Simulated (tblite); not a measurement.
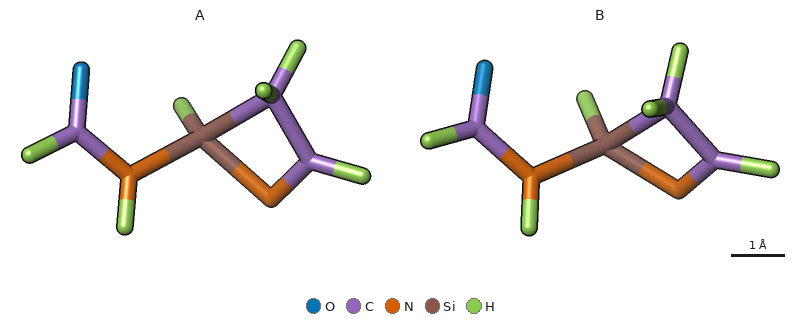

Two geometries of C$_{3}$H$_{6}$N$_{2}$OSi, drawn at one scale. One is the start of a relaxation, the other its converged end. Style: stick. Shown at a tilt.

All numbers below come from tblite, GFN2-xTB geometry optimisation, gas phase. 

Question: Which one is relaxed?

Answer: Structure A is the relaxed one. An H atom moves most after the best rigid fit: 0.44 Å. By element the largest moves are H 0.44 Å, O 0.27 Å, N 0.24 Å, C 0.23 Å, Si 0.18 Å. Among the contacts that change: N–Si 1.666 → 1.794 Å, C–Si 1.813 → 1.925 Å, C–N 1.441 → 1.340 Å, C–N 1.210 → 1.277 Å. Bond angles that change, for instance: N–Si–N 120.6° → 108.2°, C–C–N 99.6° → 110.1°, Si–N–C 102.2° → 93.0°. After 68 geometry steps the energy has fallen by 43.4 kcal/mol. Cost: 0.34 s on 1 thread of Arm Neoverse V2, on a shared host.
